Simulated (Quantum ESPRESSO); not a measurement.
# Band gap under strain: honeycomb CdO monolayer

Runs of a honeycomb CdO monolayer, by PBE in Quantum ESPRESSO; each point is a run of its own.

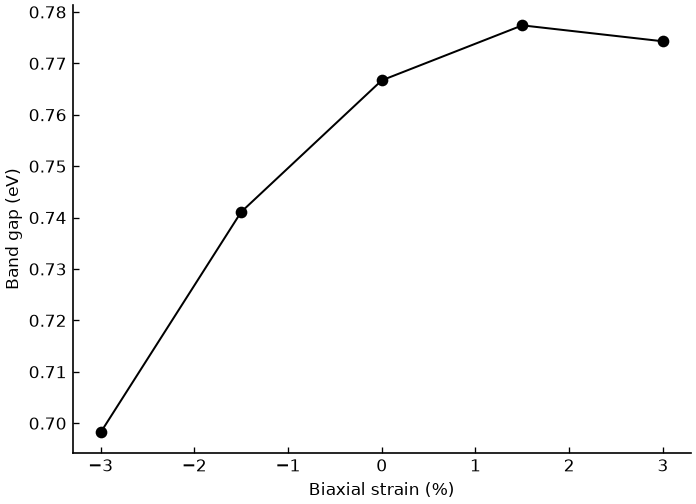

The gap is 0.77 eV in the starting cell, from which the strain counts, 0.70 eV at −3 % and 0.77 eV at +3 %. It is widest at 1.5 %. The gaps are taken between the mesh's k-points, so a finer mesh can make them a little smaller.

| Biaxial strain (%) | Band gap (eV) |
| --- | --- |
| −3 | 0.698 |
| −1.5 | 0.741 |
| 0 | 0.767 |
| 1.5 | 0.777 |
| 3 | 0.774 |

Values given without a source come from calculations.

The run (Quantum ESPRESSO, whole script of 5 runs, PBE, CdO, k-mesh 12×12×1, cutoff 45 Ry) took 2.6 min on 2 MPI ranks of Intel Xeon 6975P-C (Granite Rapids), shared host.

[This study's Quantum ESPRESSO runs used version 7.5.]
